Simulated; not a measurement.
Geometry relaxation of AlN2H5BrF

The run: geometry relaxation of AlN2H5BrF. Method and program: RKS PBE0/def2-mTZVP.

The input holds or restrains some coordinates. It belongs to a series of runs on one base structure; here: pulled along the bonds that form and break, towards end B.

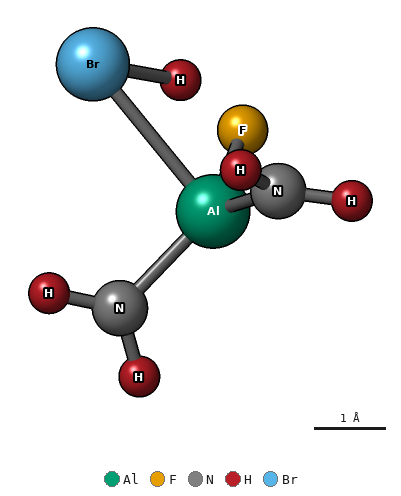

Figure 1. The structure as given in the input (ball-and-stick view, seen at a tilt). Sticks mark near contacts.

### Input file
```yaml
crystal:
  periodic: [false, false, false]
  atoms:
    - { symbol: Al, position_ang: [0.0, 0.0, 0.0] }
    - { symbol: F, position_ang: [0.0, 0.0, 2.04] }
    - { symbol: "N", position_ang: [1.6627, 0.0, -0.96] }
    - { symbol: H, position_ang: [2.1293, -0.9179, -1.2118] }
    - { symbol: H, position_ang: [2.1141, 0.9179, -1.2382] }
    - { symbol: "N", position_ang: [-1.6627, 0.0, -0.96] }
    - { symbol: H, position_ang: [-2.3316, -0.8164, -0.8614] }
    - { symbol: H, position_ang: [-1.9118, 0.8164, -1.5886] }
    - { symbol: Br, position_ang: [0.1215, 2.5689, 0.8545] }
    - { symbol: H, position_ang: [0.0562, 1.1879, 1.9844] }
basis:
  gaussian: { orbitals: def2-mTZVP }
hamiltonian:
  xc: pbe0
relax:
  f_tol: 0.15
  max_steps: 25
  restrain:
    - { distance: [0, 8], at: 2.41, k: 30.0 }
    - { distance: [9, 1], at: 0.92, k: 30.0 }
    - { distance: [0, 1], at: 2.89, k: 30.0 }
    - { distance: [9, 8], at: 2.75, k: 30.0 }
output:
  orbitals: {}
```

Launched with:
```bash
dft run input.yaml --threads 4 --pin off --max-ram 5120MiB --backend cpu --events-out ev --progress --plain --runs-dir out
```

### Log
```
The last accepted step is kept in [file] (removed where the run ends without a failure and the disk answers)
Engine: dft, aarch64-unknown-linux-gnu
Functional definition: PBE0
  parameter a = 0.25
  parameter kappa = 0.804
  parameter beta = 0.06672455060314922
  exchange = (1 - a)*pbe_x(kappa = kappa, mu = beta*pi^2/3) + a*exact_x
  correlation = pbe_c(beta = beta)
1238 factors; integrals over basis functions are off by at most 6.7e-4 eV
mean field evaluation 1: about -82394.3914 eV, gradient 8.7e1 eV
mean field evaluation 2: about -82348.9334 eV, gradient 1.4e2 eV
mean field evaluation 4: about -82408.2704 eV, gradient 1.6e1 eV
mean field evaluation 8: about -82408.6674 eV, gradient 3.4e-1 eV
mean field evaluation 16: about -82408.6676 eV, gradient 1.7e-4 eV
mean field -82408.66761134 eV, -3028.4626761157 hartree, gradient 7.5e-5 eV, S^2 0.000000; 0 other end points of the search recorded, 0 dependent functions left out
the calculation of the forces begins
reference -82408.66764561 eV, -3028.4626773749 hartree; 38, 38 occupied and 92, 92 virtual orbitals, 1238 factors
relax step   1: F+E_penalty+E_count = -82408.66761134 eV  Δ(F+E_penalty+E_count) = +0.000e0 eV  max|allowed force component| = 2.318e0 eV/Å  E_restraint = 27.23859476 eV  max|allowed force component, restraints' pulls added| = 3.115e1 eV/Å  Δτ_max = 0.0000 Å  (30 SCF iters, accepted)
  distance Al 0 - Br 8 = 2.7100 Å
  distance H 9 - F 1 = 1.1905 Å
  distance Al 0 - F 1 = 2.0400 Å
  distance H 9 - Br 8 = 1.7855 Å
these checks for a lower state are left out or cut short: starts, cluster_reference, orbital_swaps, neighbouring_geometries, increment
1238 factors; integrals over basis functions are off by at most 6.2e-4 eV
mean field -82409.13916574 eV, -3028.4800054201 hartree, gradient 2.6e-5 eV, S^2 0.000000; 0 other end points of the search recorded, 0 dependent functions left out
[... from here on the field's lines of each further geometry are left out, up to the last ...]
relax step   2: F+E_penalty+E_count = -82409.13916574 eV  Δ(F+E_penalty+E_count) = -4.716e-1 eV  max|allowed force component| = 2.241e0 eV/Å  E_restraint = 12.13684141 eV  max|allowed force component, restraints' pulls added| = 1.942e1 eV/Å  Δτ_max = 0.1948 Å  (31 SCF iters, accepted)
relax step   3: F+E_penalty+E_count = -82409.56421960 eV  Δ(F+E_penalty+E_count) = -4.251e-1 eV  max|allowed force component| = 2.831e0 eV/Å  E_restraint = 3.02466895 eV  max|allowed force component, restraints' pulls added| = 8.215e0 eV/Å  Δτ_max = 0.1945 Å  (30 SCF iters, accepted)
relax step   4: F+E_penalty+E_count = -82409.93687602 eV  Δ(F+E_penalty+E_count) = -3.727e-1 eV  max|allowed force component| = 1.171e0 eV/Å  E_restraint = 0.03707952 eV  max|allowed force component, restraints' pulls added| = 1.254e0 eV/Å  Δτ_max = 0.1945 Å  (31 SCF iters, accepted)
relax step   5: F+E_penalty+E_count = -82410.07491756 eV  Δ(F+E_penalty+E_count) = -1.380e-1 eV  max|allowed force component| = 1.149e0 eV/Å  E_restraint = 0.01057562 eV  max|allowed force component, restraints' pulls added| = 1.172e0 eV/Å  Δτ_max = 0.2000 Å  (29 SCF iters, accepted)
relax step   6: F+E_penalty+E_count = -82410.23765094 eV  Δ(F+E_penalty+E_count) = -1.627e-1 eV  max|allowed force component| = 1.081e0 eV/Å  E_restraint = 0.02312596 eV  max|allowed force component, restraints' pulls added| = 2.056e0 eV/Å  Δτ_max = 0.1941 Å  (29 SCF iters, accepted)
relax step   7: F+E_penalty+E_count = -82410.36572203 eV  Δ(F+E_penalty+E_count) = -1.281e-1 eV  max|allowed force component| = 7.834e-1 eV/Å  E_restraint = 0.01749282 eV  max|allowed force component, restraints' pulls added| = 1.274e0 eV/Å  Δτ_max = 0.2000 Å  (29 SCF iters, accepted)
relax step   8: F+E_penalty+E_count = -82410.45928595 eV  Δ(F+E_penalty+E_count) = -9.356e-2 eV  max|allowed force component| = 7.754e-1 eV/Å  E_restraint = 0.01276410 eV  max|allowed force component, restraints' pulls added| = 2.558e-1 eV/Å  Δτ_max = 0.1997 Å  (29 SCF iters, accepted)
relax step   9: F+E_penalty+E_count = -82410.48321798 eV  Δ(F+E_penalty+E_count) = -2.393e-2 eV  max|allowed force component| = 8.295e-1 eV/Å  E_restraint = 0.01465795 eV  max|allowed force component, restraints' pulls added| = 3.779e-1 eV/Å  Δτ_max = 0.1792 Å  (29 SCF iters, accepted)
the calculation of the forces begins
reference -82410.49718429 eV, -3028.5299116814 hartree; 38, 38 occupied and 92, 92 virtual orbitals, 1238 factors
relax step  10: F+E_penalty+E_count = -82410.49715290 eV  Δ(F+E_penalty+E_count) = -1.393e-2 eV  max|allowed force component| = 8.195e-1 eV/Å  E_restraint = 0.01389975 eV  max|allowed force component, restraints' pulls added| = 3.124e-2 eV/Å  Δτ_max = 0.1641 Å  (31 SCF iters, accepted)
  distance Al 0 - Br 8 = 2.3811 Å
  distance H 9 - F 1 = 0.9278 Å
  distance Al 0 - F 1 = 2.8855 Å
  distance H 9 - Br 8 = 2.7471 Å
1238 factors; integrals over basis functions are off by at most 7.5e-4 eV
mean field evaluation 96: about -82410.4972 eV, gradient 4.0e-3 eV
```

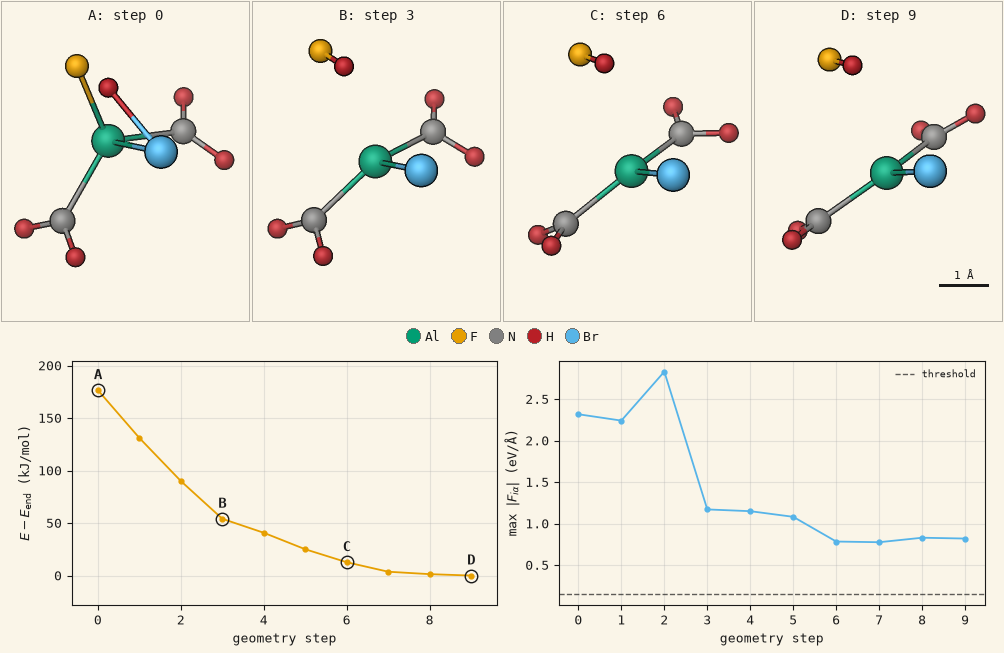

Figure 2. Frames of the restrained relaxation (ball-and-stick view, seen at a tilt) above the curves, on which the letters mark them (the first geometry is step 0 here and step 1 in the log).

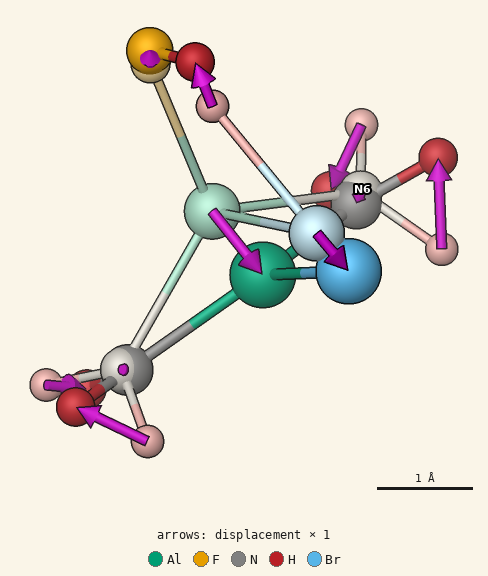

Figure 3. Start (faint) and end (solid) with the displacements as pink arrows, at true length (ball-and-stick view, seen at a tilt). The two geometries are laid on each other by the best rigid fit. The atom that moves furthest after the best rigid fit is H8 (0.97 Å). By element the largest moves are H 0.97 Å, Al 0.88 Å, Br 0.53 Å, F 0.24 Å, N 0.13 Å. Among the contacts that change: Br9–H10 1.786 → 2.747 Å, Al1–F2 2.040 → 2.886 Å, Al1–Br9 2.710 → 2.381 Å, F2–H10 1.191 → 0.928 Å. New bonds form: F2–H10 (1.19 → 0.93 Å). Bonds break: Al1–F2 (2.04 → 2.89 Å), Br9–H10 (1.79 → 2.75 Å). Among the angles that change: N3–Al1–Br9 96.8° → 116.4°, N6–Al1–Br9 101.3° → 115.9°, H4–N3–H5 120.0° → 110.5°. Over 9 geometry steps the energy falls by 176.5 kJ/mol. The largest force component goes from 2.3 to 0.82 eV/Å. (Atoms are counted from 1 in the order of the input.)

```
mean field -82410.49715290 eV, -3028.5299105277 hartree, gradient 8.6e-6 eV, S^2 0.000000; 1 other end points of the search recorded, 0 dependent functions left out
the calculation of the forces begins
reference -82410.49718429 eV, -3028.5299116814 hartree; 38, 38 occupied and 92, 92 virtual orbitals, 1238 factors
Total energy: -82410.49718429 eV, -3028.5299116814 hartree
Atom 0 at     0.038702     0.658454    -0.576919 Å, force     0.007354     0.768631     0.484413 eV/Å
Atom 1 at    -0.015190     0.119486     2.257311 Å, force     0.011401    -0.211392    -0.174552 eV/Å
Atom 2 at     1.598027    -0.025177    -1.013334 Å, force     0.023323    -0.020814    -0.007781 eV/Å
Atom 3 at     1.739067    -0.884742    -1.523137 Å, force     0.000002     0.007293     0.018877 eV/Å
Atom 4 at     2.482534     0.355742    -0.712656 Å, force    -0.005889    -0.001466    -0.011019 eV/Å
Atom 5 at    -1.545121     0.036783    -1.020309 Å, force    -0.021156    -0.006286    -0.005416 eV/Å
Atom 6 at    -1.738085    -0.891444    -1.366438 Å, force    -0.000170     0.019821    -0.001430 eV/Å
Atom 7 at    -2.405440     0.525259    -0.821649 Å, force    -0.000852    -0.018645    -0.006517 eV/Å
Atom 8 at     0.068481     2.835901     0.386026 Å, force    -0.015540    -0.819495    -0.282092 eV/Å
Atom 9 at    -0.045276     1.026539     2.450006 Å, force     0.001525     0.282354    -0.014484 eV/Å
Dipole moment:    -0.021123    -0.338744    -0.118605 e Å
```

### Trajectory as extended XYZ (Å, eV, eV/Å), 10 frames, from step=1 to step=10
```
10
Properties=species:S:1:pos:R:3:forces:R:3 step=1 energy=-82408.66761
Al    0.0000    0.0000    0.0000    0.1639   2.3177  -1.8288
F     0.0000    0.0000    2.0400   -0.0185   0.6482  -1.5240
N     1.6627    0.0000   -0.9600   -1.1393  -0.7474   0.9207
H     2.1293   -0.9179   -1.2118   -0.4398   2.2004   0.1639
H     2.1141    0.9179   -1.2382   -0.5152  -2.0855   0.5957
N    -1.6627    0.0000   -0.9600    0.9601  -0.9454   1.2695
H    -2.3316   -0.8164   -0.8614    0.8385   2.0230  -0.6165
H    -1.9118    0.8164   -1.5886    0.2140  -1.8565   1.2090
Br    0.1215    2.5689    0.8545   -0.0378  -0.8837   0.2332
H     0.0562    1.1879    1.9844   -0.0260  -0.6708  -0.4226
10
Properties=species:S:1:pos:R:3:forces:R:3 step=2 energy=-82409.13917
Al    0.0037    0.1036   -0.1239    0.0767   2.2410  -1.3638
F    -0.0008   -0.0040    2.1793    0.0572   1.8846  -1.2114
N     1.6606   -0.0023   -0.9590   -1.0156  -0.5184   0.6716
H     2.1262   -0.9016   -1.2108   -0.2950   1.6470   0.0811
H     2.1123    0.8999   -1.2337   -0.2555  -1.5978   0.4688
N    -1.6600   -0.0034   -0.9571    0.9390  -0.6383   0.9039
H    -2.3255   -0.8016   -0.8653    0.6295   1.5050  -0.4823
H    -1.9124    0.7996   -1.5792    0.0011  -1.4241   0.9306
Br    0.1244    2.6297    0.7013   -0.0635  -1.4364   0.0062
H     0.0491    1.0370    2.1074   -0.0740  -1.6626  -0.0046
10
Properties=species:S:1:pos:R:3:forces:R:3 step=3 energy=-82409.56422
Al    0.0073    0.2313   -0.2697   -0.0812   1.7942  -0.6093
F    -0.0007    0.0004    2.3225   -0.1508  -2.6635  -0.4291
N     1.6540   -0.0048   -0.9563   -0.6120  -0.1964   0.3178
H     2.1216   -0.8845   -1.2094   -0.1698   1.0581  -0.0010
H     2.1120    0.8802   -1.2279    0.0616  -1.1367   0.3158
N    -1.6520   -0.0068   -0.9536    0.7306  -0.2260   0.4347
H    -2.3164   -0.7861   -0.8692    0.4287   0.9517  -0.3317
H    -1.9159    0.7822   -1.5682   -0.2791  -1.0032   0.6093
Br    0.1253    2.6485    0.5490   -0.0708  -1.4093  -0.2440
H     0.0425    0.8964    2.2417    0.1428   2.8312  -0.0625
10
Properties=species:S:1:pos:R:3:forces:R:3 step=4 energy=-82409.93688
Al    0.0064    0.3735   -0.4023   -0.0638   0.8422  -0.0213
F    -0.0043   -0.0702    2.4195   -0.0702  -1.0000  -0.3976
N     1.6448   -0.0010   -0.9545   -0.4366   0.0730   0.1726
H     2.1047   -0.8645   -1.2102   -0.0282   0.3222  -0.0895
H     2.1426    0.8477   -1.2126    0.3724  -0.5176   0.1557
N    -1.6368   -0.0051   -0.9586    0.5807   0.0986   0.1620
H    -2.2906   -0.7703   -0.8685    0.1431   0.2641  -0.1403
H    -1.9533    0.7578   -1.5548   -0.4977  -0.4282   0.2030
Br    0.1234    2.6436    0.3852   -0.0647  -0.8249  -0.1060
H     0.0408    0.8454    2.4158    0.0649   1.1706   0.0614
10
Properties=species:S:1:pos:R:3:forces:R:3 step=5 energy=-82410.07492
Al    0.0529    0.4061   -0.5023   -0.1875   0.7085   0.3565
F    -0.1675    0.0159    2.3422    0.1278   0.3612   0.0097
N     1.6743   -0.0199   -1.0609    0.0649   0.8495   0.1539
H     2.0897   -0.8811   -1.3890   -0.0058   0.2952  -0.0314
H     2.2877    0.8113   -1.1301   -0.1808  -1.1494   0.0966
N    -1.6059   -0.0359   -0.9495    0.2911   0.7100  -0.3036
H    -2.2130   -0.8329   -0.8350    0.1024   0.1460  -0.0810
H    -2.0597    0.7587   -1.4240   -0.1294  -0.8256   0.4538
Br    0.1578    2.6161    0.4308    0.0121  -0.6761  -0.3440
H    -0.0385    0.9187    2.5766   -0.0949  -0.4194  -0.3105
10
Properties=species:S:1:pos:R:3:forces:R:3 step=6 energy=-82410.23765
Al    0.0538    0.4824   -0.5288   -0.0489   0.4292   0.2270
F    -0.1142   -0.0387    2.3018    0.0037   1.0814  -0.0840
N     1.6663   -0.0006   -1.0628   -0.8289   0.1501   0.2957
H     2.0355   -0.8591   -1.4238    0.0796  -0.1552  -0.1185
H     2.3534    0.7211   -0.9712    0.6207   0.0591   0.0338
N    -1.5909   -0.0309   -0.9459    0.7754   0.2828   0.0841
H    -2.1442   -0.8559   -0.8171    0.0020  -0.2084   0.0269
H    -2.1416    0.7372   -1.2842   -0.5522   0.1054  -0.0369
Br    0.1910    2.6949    0.3666   -0.0839  -0.7649  -0.2349
H    -0.1313    0.9064    2.4244    0.0325  -0.9797  -0.1932
10
Properties=species:S:1:pos:R:3:forces:R:3 step=7 energy=-82410.36572
Al    0.0524    0.5394   -0.5597   -0.0126   0.4648   0.2601
F    -0.1075    0.0040    2.2701    0.0147   0.6156  -0.0968
N     1.6512   -0.0038   -1.0590   -0.1633   0.2959   0.2414
H     1.9561   -0.8572   -1.4973    0.0092   0.0044  -0.0095
H     2.4201    0.6163   -0.8375    0.1303  -0.2773  -0.0793
N    -1.5741   -0.0211   -0.9621    0.0412   0.4185  -0.0152
H    -2.0268   -0.9239   -0.9399    0.1657   0.1274  -0.0246
H    -2.2458    0.7261   -1.1138   -0.1068  -0.3500   0.0998
Br    0.1808    2.7399    0.3527   -0.1017  -0.7834  -0.2452
H    -0.1285    0.9372    2.4054    0.0232  -0.5159  -0.1307
10
Properties=species:S:1:pos:R:3:forces:R:3 step=8 energy=-82410.45929
Al    0.0465    0.5972   -0.5955    0.0644   0.7754   0.4911
F    -0.0482    0.0437    2.2353    0.0314  -0.2768  -0.1956
N     1.6413   -0.0160   -1.0101    0.0350   0.0038  -0.0106
H     1.8703   -0.8505   -1.5299   -0.0346   0.0319   0.0392
H     2.4811    0.4794   -0.7390   -0.0758  -0.1075  -0.0266
N    -1.5732    0.0231   -0.9704   -0.1982  -0.0486  -0.0791
H    -1.8942   -0.9313   -1.0890    0.1063   0.2558  -0.0146
H    -2.3556    0.6698   -0.9721    0.1244  -0.2390   0.0503
Br    0.1118    2.7850    0.3441   -0.0444  -0.7635  -0.2612
H    -0.1020    0.9565    2.3856   -0.0085   0.3685   0.0073
10
Properties=species:S:1:pos:R:3:forces:R:3 step=9 energy=-82410.48322
Al    0.0484    0.6633   -0.5660    0.0382   0.6512   0.4359
F    -0.0351    0.0897    2.2603    0.0321  -0.2457  -0.2001
N     1.5969   -0.0238   -1.0248    0.3139   0.0989   0.0742
H     1.7498   -0.8670   -1.5598   -0.0463   0.0585   0.0459
H     2.4811    0.3810   -0.7395   -0.1428  -0.1249  -0.0673
N    -1.5290    0.0224   -0.9909   -0.3779   0.0539  -0.0507
H    -1.7633   -0.9383   -1.2112    0.0759   0.2109   0.0253
H    -2.3673    0.5913   -0.9376    0.1376  -0.2132   0.0154
Br    0.0864    2.8392    0.3974   -0.0212  -0.8295  -0.2969
H    -0.0902    0.9990    2.4310   -0.0095   0.3399   0.0183
10
Properties=species:S:1:pos:R:3:forces:R:3 step=10 energy=-82410.49715
Al    0.0387    0.6585   -0.5769    0.0074   0.7686   0.4844
F    -0.0152    0.1195    2.2573    0.0114  -0.2114  -0.1746
N     1.5980   -0.0252   -1.0133    0.0233  -0.0208  -0.0078
H     1.7391   -0.8847   -1.5231    0.0000   0.0073   0.0189
H     2.4825    0.3557   -0.7127   -0.0059  -0.0015  -0.0110
N    -1.5451    0.0368   -1.0203   -0.0212  -0.0063  -0.0054
H    -1.7381   -0.8914   -1.3664   -0.0002   0.0198  -0.0014
H    -2.4054    0.5253   -0.8216   -0.0009  -0.0186  -0.0065
Br    0.0685    2.8359    0.3860   -0.0155  -0.8195  -0.2821
H    -0.0453    1.0265    2.4500    0.0015   0.2824  -0.0145
```

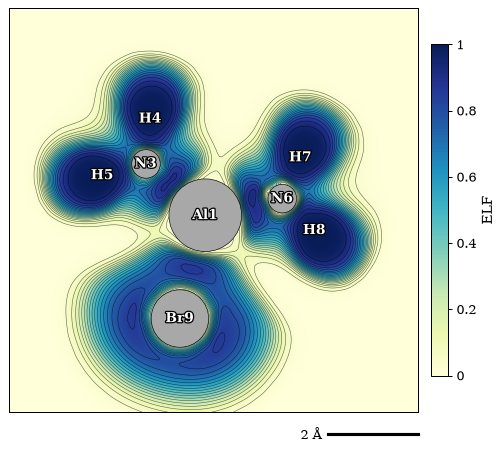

Figure 4. Electron localisation function on the plane of atoms Al1, N6 and H8. Grey discs, where drawn, cover atomic cores. The section cuts through Al, N, H and Br sites. Al–N (1.76 Å): the ELF peaks at about 0.90 in the valence shell of N, 0.7 Å from its nucleus, and is about 0.60 at the midpoint. Al–Br (2.38 Å): the ELF peaks at about 0.85 in the valence shell of Br, 1.1 Å from its nucleus, and is about 0.85 at the midpoint.

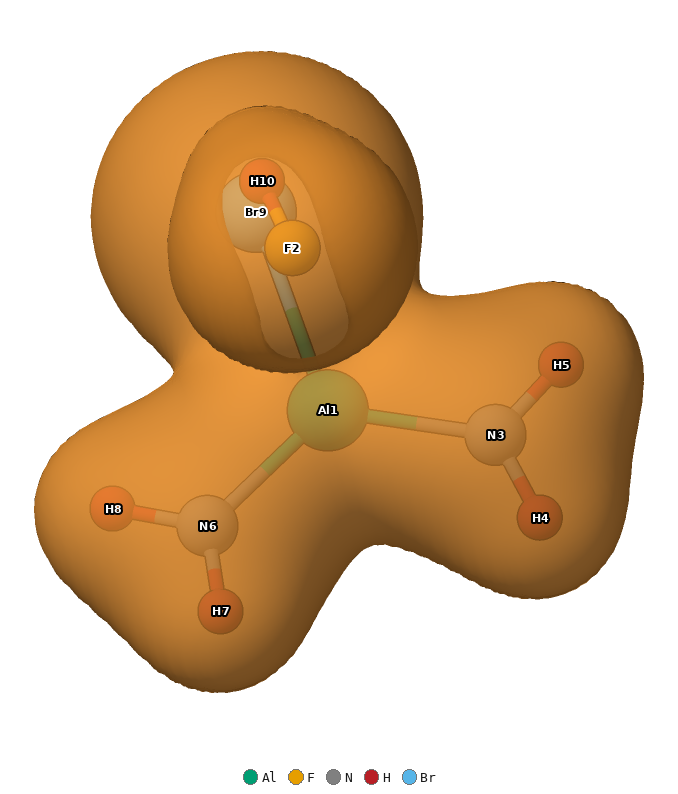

Figure 5. Isosurface of the total electron density at 0.05 e/Å³ (orange), seen at a tilt. At this value the surface is in one piece. On the grid the lowest density along these lines, outside the cores, is 0.06 e/Å³ (Al···F, 2.89 Å), 0.75 e/Å³ (Al–N, 1.76 Å), 0.36 e/Å³ (Al–Br, 2.38 Å) and 2.4 e/Å³ (F–H, 0.93 Å).

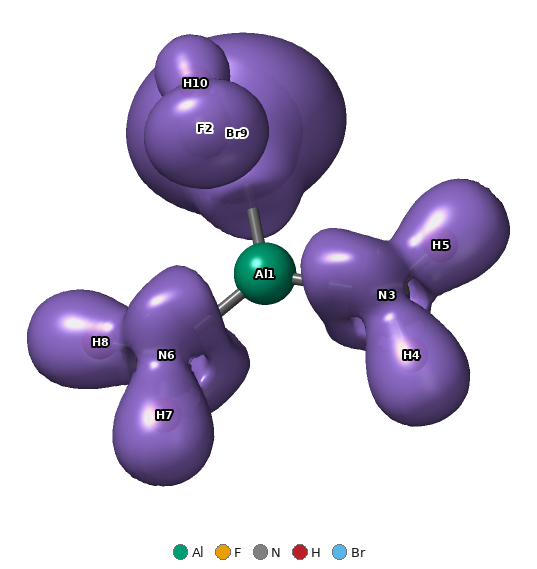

Figure 6. Isosurface of the electron localisation function at 0.75 (purple), seen face on. Core shells and regions of very low density are left out. Values along the shortest contacts: Al1···F2 (2.89 Å): the ELF is only about 0.05 between them. Al–N (1.76 Å): the ELF peaks at about 0.90 in the valence shell of N, 0.7 Å from its nucleus, and is about 0.60 at the midpoint.

### Summary

```csv
quantity,value
outcome,converged under the restraints of the input
total energy,−82410.4972 eV
mean-field energy,−82410.4972 eV
"largest force (length of the vector) at the end, held atoms and coordinates included",0.909 eV/Å
hardware,"4 threads of Arm Neoverse V2, 24 GiB of memory available, shared host"
wall time,23 s (CPU time 82 s)
peak memory,0.34 GiB
```
